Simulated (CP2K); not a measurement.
**Near-edge X-ray absorption of 2-formylthiophene by TDDFT**

Wanted: line positions and strengths at the C K edge of 2-formylthiophene.

Method: linear-response TDDFT with core-valence separation, all-electron GAPW, in CP2K 2026.2.

### 1. The starting structure

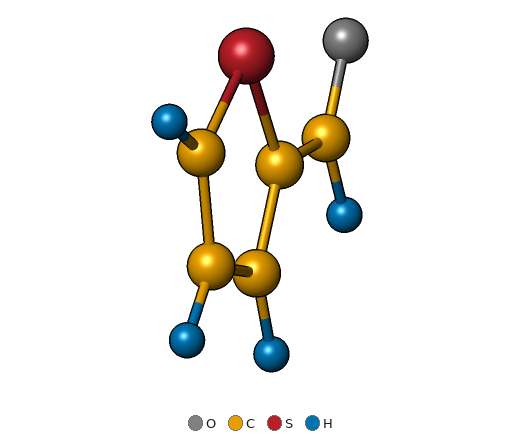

The starting structure, seen from a free direction (oxygen grey, carbon orange, sulfur red, hydrogen blue).

Bond lengths: O1–C2 1.229 Å, C2–C3 1.447 Å, C3–C4 1.381 Å, C4–C5 1.426 Å, C5–C6 1.377 Å, C3–S7 1.710 Å, C6–S7 1.710 Å, C2–H8 1.104 Å, C4–H9 1.084 Å, C5–H10 1.083 Å, C6–H11 1.082 Å. Angles: O1–C2–C3 126.6°, O1–C2–H8 119.0°, C3–C2–H8 114.4°, C2–C3–C4 127.9°, C2–C3–S7 120.4°, C4–C3–S7 111.7°, C3–C4–C5 112.2°, C3–C4–H9 123.8°, C5–C4–H9 124.0°, C4–C5–C6 111.9°, C4–C5–H10 124.7°, C6–C5–H10 123.3°, C5–C6–S7 112.0°, C5–C6–H11 127.9°.

### 2. Geometry

The start structure is a rough guess, built from the bonding pattern.

The input, run.inp:

```
&GLOBAL
  PROJECT mol
  RUN_TYPE GEO_OPT
  PRINT_LEVEL LOW
  PREFERRED_DIAG_LIBRARY SCALAPACK
&END GLOBAL
&MOTION
  &GEO_OPT
    OPTIMIZER BFGS
    MAX_ITER 60
    MAX_FORCE 6.0E-4
    MAX_DR 6.0E-3
    RMS_DR 3.0E-3
  &END GEO_OPT
&END MOTION
&FORCE_EVAL
  &DFT
    BASIS_SET_FILE_NAME BASIS_MOLOPT_UZH
    POTENTIAL_FILE_NAME POTENTIAL_UZH
    CHARGE 0
    &MGRID
      CUTOFF 320
      REL_CUTOFF 40
    &END MGRID
    &SCF
      EPS_SCF 1.0E-6
      MAX_SCF 60
    &END SCF
    &XC
      &XC_FUNCTIONAL PBE
      &END XC_FUNCTIONAL
    &END XC
  &END DFT
  &SUBSYS
    &CELL
      ABC 13 13 13
      PERIODIC XYZ
    &END CELL
    &TOPOLOGY
      &CENTER_COORDINATES
      &END CENTER_COORDINATES
    &END TOPOLOGY
    &COORD
      O     2.875400    1.019500    0.557400
      C     2.141300    0.157300    0.079900
      C     0.694400    0.156200    0.084500
      C    -0.155000   -0.796900   -0.443100
      C    -1.528000   -0.461300   -0.251400
      C    -1.677200    0.734400    0.414900
      S    -0.170300    1.443500    0.804300
      H     2.596100   -0.721000   -0.410700
      H     0.184600   -1.695500   -0.944700
      H    -2.363500   -1.065300   -0.584700
      H    -2.597800    1.229200    0.693600
    &END COORD
    &KIND O
      BASIS_SET TZV2P-MOLOPT-PBE-GTH-q6
      POTENTIAL GTH-PBE-q6
    &END KIND
    &KIND C
      BASIS_SET TZV2P-MOLOPT-PBE-GTH-q4
      POTENTIAL GTH-PBE-q4
    &END KIND
    &KIND S
      BASIS_SET TZV2P-MOLOPT-PBE-GTH-q6
      POTENTIAL GTH-PBE-q6
    &END KIND
    &KIND H
      BASIS_SET TZV2P-MOLOPT-PBE-GTH-q1
      POTENTIAL GTH-PBE-q1
    &END KIND
  &END SUBSYS
&END FORCE_EVAL
```

Launch:

```sh
OMP_NUM_THREADS=2 cp2k.psmp -i run.inp -o run.out
```

Numbers of over 12 decimals in the logs are rounded to 6 here.

The program printed:

```text
 [... set-up and first SCF ...]
    19 DIIS/Diag.  0.84E-06    1.5     0.00000064       -57.0206540959 -1.55E-12
  *** SCF run converged in    19 steps ***
  Electronic density on regular grids:        -35.9999999990        0.0000000010
  Core density on regular grids:               35.9999999973       -0.0000000027
  Total charge density on r-space grids:       -0.0000000017
  Total charge density g-space grids:          -0.0000000017
  Overlap energy of the core charge distribution:               2.50934e-06
[...]
Total charge density on r-space grids:        0.0000000555
  Total charge density g-space grids:           0.0000000555
  Overlap energy of the core charge distribution:               2.2105e-06
  Self energy of the core charge distribution:               -137.998399
  Core Hamiltonian energy:                                     39.901904
  Hartree energy:                                              56.880523
  Exchange-correlation energy:                                -15.805944
  Total energy:                                               -57.021914
 ENERGY| Total FORCE_EVAL ( QS ) energy [hartree]            -57.021914
```

Wall time 4.7 min (2 threads of Arm Neoverse V1, shared host); peak memory 1.2 GiB.

The optimisation converged. Bond lengths (Å): O1–C2 1.231, C2–C3 1.455, C3–C4 1.390, C3–S7 1.733, C4–C5 1.413, C5–C6 1.383, C6–S7 1.712, C–H 1.087 to 1.118.

### 3. C K edge, PBEh(45%), aug-cc-pVDZ

One atom of each bonding pattern is excited: C2 (bonded to C, O and H), C3 (bonded to 2 C and S), C4 (bonded to 2 C and H), C5 (bonded to 2 C and H) and C6 (bonded to C, S and H).

The input, run.inp:

```
&GLOBAL
  PROJECT mol
  RUN_TYPE ENERGY
  PRINT_LEVEL LOW
  PREFERRED_DIAG_LIBRARY SCALAPACK
&END GLOBAL
&FORCE_EVAL
  &DFT
    BASIS_SET_FILE_NAME EMSL_BASIS_SETS
    POTENTIAL_FILE_NAME POTENTIAL
    AUTO_BASIS RI_XAS MEDIUM
    CHARGE 0
    &MGRID
      CUTOFF 300
      REL_CUTOFF 50
      NGRIDS 5
    &END MGRID
    &QS
      METHOD GAPW
    &END QS
    &POISSON
      PERIODIC NONE
      PSOLVER WAVELET
    &END POISSON
    &SCF
      SCF_GUESS ATOMIC
      EPS_SCF 1.0E-07
      MAX_SCF 60
    &END SCF
    &XC
      &XC_FUNCTIONAL
        &HYB_GGA_XC_PBEH
          _BETA 0.45
        &END HYB_GGA_XC_PBEH
      &END XC_FUNCTIONAL
      &HF
        FRACTION 0.45
        &MEMORY
          MAX_MEMORY 4800
        &END MEMORY
      &END HF
    &END XC
    &XAS_TDP
      &DONOR_STATES
        DEFINE_EXCITED BY_INDEX
        ATOM_LIST 2 3 4 5 6
        STATE_TYPES 1s 1s 1s 1s 1s
        N_SEARCH 11
        LOCALIZE
      &END DONOR_STATES
      TAMM_DANCOFF T
      N_EXCITED 30
      GRID C 150 200
      &KERNEL
        RI_REGION 3
        &XC_FUNCTIONAL
          &HYB_GGA_XC_PBEH
            _BETA 0.45
          &END HYB_GGA_XC_PBEH
        &END XC_FUNCTIONAL
        &EXACT_EXCHANGE
          FRACTION 0.45
        &END EXACT_EXCHANGE
      &END KERNEL
    &END XAS_TDP
    &LOCALIZE
    &END LOCALIZE
  &END DFT
  &SUBSYS
    &CELL
      ABC 14 14 14
      PERIODIC NONE
    &END CELL
    &TOPOLOGY
      &CENTER_COORDINATES
      &END CENTER_COORDINATES
    &END TOPOLOGY
    &COORD
      O     2.868112    1.047159    0.556888
      C     2.150984    0.165534    0.083989
      C     0.696489    0.170204    0.098831
      C    -0.152006   -0.792734   -0.434070
      C    -1.518285   -0.476189   -0.257932
      C    -1.687797    0.725269    0.406032
      S    -0.201052    1.467576    0.816464
      H     2.595412   -0.732291   -0.411750
      H     0.217948   -1.688250   -0.930778
      H    -2.345491   -1.093448   -0.600798
      H    -2.624315    1.207172    0.673124
    &END COORD
    &KIND O
      BASIS_SET aug-cc-pVDZ
      POTENTIAL ALL
    &END KIND
    &KIND C
      BASIS_SET aug-cc-pVDZ
      POTENTIAL ALL
    &END KIND
    &KIND S
      BASIS_SET aug-cc-pVDZ
      POTENTIAL ALL
    &END KIND
    &KIND H
      BASIS_SET aug-cc-pVDZ
      POTENTIAL ALL
    &END KIND
  &END SUBSYS
&END FORCE_EVAL
```

The program printed:

```text
[banner, memory and clock lines left out]
 [... set-up lines ...]
 [... banner ...]
 TOTAL NUMBERS AND MAXIMUM NUMBERS
  Total number of            - Atomic kinds:                                   4
                             - Atoms:                                         11
                             - Shell sets:                                    76
                             - Shells:                                        85
                             - Primitive Cartesian functions:                154
                             - Cartesian basis functions:                    215
                             - Spherical basis functions:                    201
  Maximum angular momentum of the orbital basis functions:                     2
 SCF PARAMETERS         Density guess:                                    ATOMIC
                        max_scf:                                              60
                        max_scf_history:                                       0
                        max_diis:                                              4
                        eps_scf:                                        1.00E-07
                        eps_scf_history:                                0.00E+00
                        eps_diis:                                       1.00E-01
                        eps_eigval:                                     1.00E-05
                        level_shift [a.u.]:                             0.000000
                        Mixing method:                           DIRECT_P_MIXING
                        No outer SCF
 Extrapolation method: initial_guess
 Number of electrons:                                                         58
 Number of occupied orbitals:                                                 29
 Number of molecular orbitals:                                                29
 Number of orbital functions:                                                201
 Number of independent orbital functions:                                    201
 SCF WAVEFUNCTION OPTIMIZATION
  Step     Update method      Time    Convergence         Total energy    Change
     1 P_Mix/Diag. 0.40E+00   22.9     1.59889341      -668.0019786514 -6.68E+02
     2 P_Mix/Diag. 0.40E+00    4.1     0.94818330      -666.9520895591  1.05E+00
     3 P_Mix/Diag. 0.40E+00    4.1     0.55776231      -666.4703137370  4.82E-01
     4 P_Mix/Diag. 0.40E+00    4.1     0.32467605      -666.2363320385  2.34E-01
     5 P_Mix/Diag. 0.40E+00    4.0     0.18882087      -666.1164040559  1.20E-01
     6 P_Mix/Diag. 0.40E+00    4.0     0.10936465      -666.0520643605  6.43E-02
     7 P_Mix/Diag. 0.40E+00    4.1     0.06307017      -666.0163105626  3.58E-02
     8 DIIS/Diag.  0.18E-02    4.1     0.06005453      -665.9959323707  2.04E-02
     9 DIIS/Diag.  0.33E-03    4.1     0.00124653      -665.9670370403  2.89E-02
    10 DIIS/Diag.  0.72E-03    4.1     0.00179670      -665.9670341151  2.93E-06
    11 DIIS/Diag.  0.13E-03    4.1     0.00043895      -665.9670378990 -3.78E-06
    12 DIIS/Diag.  0.24E-04    4.1     0.00005348      -665.9670379885 -8.95E-08
    13 DIIS/Diag.  0.17E-04    4.2     0.00000811      -665.9670379897 -1.20E-09
    14 DIIS/Diag.  0.12E-04    4.1     0.00000667      -665.9670379899 -1.50E-10
    15 DIIS/Diag.  0.16E-05    4.1     0.00000367      -665.9670379899 -7.49E-11
    16 DIIS/Diag.  0.49E-06    4.1     0.00000119      -665.9670379899 -6.82E-12
    17 DIIS/Diag.  0.45E-06    4.1     0.00000043      -665.9670379899 -6.82E-13
    18 DIIS/Diag.  0.15E-06    4.1     0.00000026      -665.9670379899 -1.14E-13
    19 DIIS/Diag.  0.11E-06    4.1     0.00000013      -665.9670379899  5.68E-13
    20 DIIS/Diag.  0.97E-07    4.0     0.00000007      -665.9670379899 -2.27E-13
  *** SCF run converged in    20 steps ***
  Electronic density on regular grids:        -39.9267816000       18.0732184000
  Core density on regular grids:               58.0000000000       -0.0000000000
  Hard and soft densities (Lebedev):         -256.9565229475     -238.8833044663
  Total Rho_soft + Rho1_hard - Rho1_soft      -58.0000000812
  Total charge density (r-space):              -0.0000000812
  Total Rho_soft + Rho0_soft (g-space):         0.0000000202
  Overlap energy of the core charge distribution:               8.65348e-06
  Self energy of the core charge distribution:               -396.059241
  Core Hamiltonian energy:                                   -269.806086
  Hartree energy:                                             128.641214
  Exchange-correlation energy:                                -11.319682
  Hartree-Fock Exchange energy:                               -27.239343
  GAPW| Exc from hard and soft atomic rho1:                   -23.887167
  GAPW| local Eh = 1 center integrals:                        -66.296742
  Total energy:                                              -665.967038
  !===========================================================================!
  !                              XAS TDP                                      !
  !    Starting TDDFPT driven X-rays absorption spectroscopy calculations     !
  !===========================================================================!
  # Create and initialize the XAS_TDP environment
 LOCALIZE| The spread relative to a set of orbitals is computed
[...]
[... set-up lines ...]
  XAS_TDP| Exact Exchange Kernel: Yes
  EXACT_EXCHANGE| Scale: 0.450
  EXACT_EXCHANGE| Potential : Coulomb
  EXACT_EXCHANGE| EPS_SCREENING: 1.0E-08
  XAS_TDP| Overlap matrix occupation:  1.00
  # Localizing core orbitals for better identification
    Spread Functional     sum_in -w_i ln(|z_in|^2)    sum_in w_i(1-|z_in|^2)
                          sum_in w_i(1-|z_in|^2)/n
    Initial Spread (Berry) :                 1.5961944019        1.5929791376
                                             0.1448162852
    Localization by iterative Jacobi rotation
    Localization  for spin   1 converged in   1775 iterations
    Spread Functional     sum_in -w_i ln(|z_in|^2)    sum_in w_i(1-|z_in|^2)
                          sum_in w_i(1-|z_in|^2)/n
    Total Spread (Berry) :                   1.3525066472        1.3505311090
                                             0.1227755554
  # Diagonalize localized MOs wrt the KS matrix in the subspace of each excited
    atom for better donor state identification.
  # Assign the relevant subset of the   11  lowest energy MOs to excited atoms
                    Associated    Associated        Distance to   MO spread (Ang^2)
  Spin  MO index    atom index     atom kind    MO center (Ang)   -w_i ln(|z_ij|^2)
     1         3             2             C          7.848E-05           2.755E-02
     1         4             6             C          2.976E-05           2.756E-02
     1         5             3             C          2.653E-05           2.757E-02
     1         6             4             C          1.589E-05           2.757E-02
     1         7             5             C          1.650E-05           2.757E-02
  # Integrating the xc kernel on the atomic grids ...
      Excited atom, natoms in RI_REGION:
                 2                    7
                 3                    9
                 4                    9
                 5                    8
                 6                    7
  # Computing the RI 3-center Coulomb integrals ...
  # Computing the RI 3-center Exchange integrals for batch    1(/   3) of 2 atoms of kind: C
  # Start of calculations for donor state of type 1s for atom   4 of kind C
    The following localized MO(s) have been associated with the donor state(s)
    based on the overlap with the components of a minimal STO basis:
                                             Spin   MO index     overlap(sum)
                                                1          6          0.97503
    The next best overlap for spin 1 is 0.00000 for MO with index    1
    Mulliken population analysis retricted to the associated MO(s) yields:
                                                  Spin  MO index     charge
                                                     1         6      0.973
    Calculations done:
    First singlet XAS excitation energy (eV):                281.019990
  # Start of calculations for donor state of type 1s for atom   5 of kind C
    The following localized MO(s) have been associated with the donor state(s)
    based on the overlap with the components of a minimal STO basis:
                                             Spin   MO index     overlap(sum)
                                                1          7          0.98027
    The next best overlap for spin 1 is 0.00000 for MO with index    1
    Mulliken population analysis retricted to the associated MO(s) yields:
                                                  Spin  MO index     charge
                                                     1         7      0.979
    Calculations done:
    First singlet XAS excitation energy (eV):                281.787250
  # Computing the RI 3-center Exchange integrals for batch    2(/   3) of 1 atoms of kind: C
  # Start of calculations for donor state of type 1s for atom   6 of kind C
    The following localized MO(s) have been associated with the donor state(s)
    based on the overlap with the components of a minimal STO basis:
                                             Spin   MO index     overlap(sum)
                                                1          4          0.98305
    The next best overlap for spin 1 is 0.00000 for MO with index    1
    Mulliken population analysis retricted to the associated MO(s) yields:
                                                  Spin  MO index     charge
                                                     1         4      0.982
    Calculations done:
    First singlet XAS excitation energy (eV):                281.426973
  # Computing the RI 3-center Exchange integrals for batch    3(/   3) of 2 atoms of kind: C
  # Start of calculations for donor state of type 1s for atom   2 of kind C
    The following localized MO(s) have been associated with the donor state(s)
    based on the overlap with the components of a minimal STO basis:
                                             Spin   MO index     overlap(sum)
                                                1          3          0.99346
    The next best overlap for spin 1 is 0.00000 for MO with index    1
    Mulliken population analysis retricted to the associated MO(s) yields:
                                                  Spin  MO index     charge
                                                     1         3      0.993
    Calculations done:
    First singlet XAS excitation energy (eV):                281.655005
  # Start of calculations for donor state of type 1s for atom   3 of kind C
    The following localized MO(s) have been associated with the donor state(s)
    based on the overlap with the components of a minimal STO basis:
                                             Spin   MO index     overlap(sum)
                                                1          5          0.98251
    The next best overlap for spin 1 is 0.00000 for MO with index    1
    Mulliken population analysis retricted to the associated MO(s) yields:
                                                  Spin  MO index     charge
                                                     1         5      0.981
    Calculations done:
    First singlet XAS excitation energy (eV):                281.627201
  !===========================================================================!
  !     End of TDDFPT driven X-rays absorption spectroscopy calculations      !
  !===========================================================================!
 ENERGY| Total FORCE_EVAL ( QS ) energy [hartree]           -665.967038
```

The job ended after 2.1 min (2 threads; peak memory 2.5 GiB).

201 basis functions. The leading line of an atom is its first one with 35 % of the strongest within 2.5 eV of its lowest line over the strength cut. The first lines with a strength over 0.0015, states within 0.01 eV together:

```csv
atom,energy (eV),states,"strength, one atom"
"C2 (bonded to C, O and H)",281.65,1,0.0605
,286.40,1,0.0096
,286.65,1,0.0155
,287.96,1,0.0033
,288.45,1,0.0040
,288.54,1,0.0061
,289.16,1,0.0038
C3 (bonded to 2 C and S),281.63,1,0.0283
,284.34,2,0.0638
,286.84,1,0.0021
,286.95,1,0.0018
,287.23,2,0.0020
,287.73,1,0.0058
,288.28,2,0.0022
C4 (bonded to 2 C and H),281.02,1,0.0465
,284.34,1,0.0093
,284.81,1,0.0114
,285.72,1,0.0040
,285.84,1,0.0015
,286.10,1,0.0020
,286.60,1,0.0025
C5 (bonded to 2 C and H),281.79,1,0.0340
,282.90,1,0.0216
,284.55,1,0.0111
,285.34,1,0.0055
,285.87,1,0.0047
,285.95,1,0.0017
,286.23,1,0.0018
"C6 (bonded to C, S and H)",281.43,1,0.0503
,284.91,1,0.0286
,285.21,1,0.0043
,285.37,1,0.0182
,286.34,1,0.0028
,286.41,1,0.0045
,287.47,1,0.0017
```

On this uncorrected scale the thresholds (GW2X ionisation energy less its shift, from the run below) lie at C2 288.7, C3 287.3, C4 287.0, C5 286.7 and C6 287.5 eV; lines above them are discretised continuum.

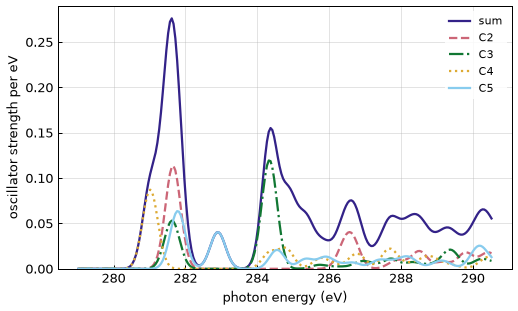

The C K spectrum of all atoms, Gaussian full width 0.5 eV.

[end of part 1 of 3]

[Banner, clock and machine lines of the logs are left out without a mark of their own.]

[Logs are printed without paths, hosts, clocks, repeated set-up lines and the standing remarks that a program may print on its own settings, such as how far it seeks lower states.]

[Hosts, paths, dates, database ids (printed as entryN), source tags and the programs' standing remarks are cut or masked in the printed files.]
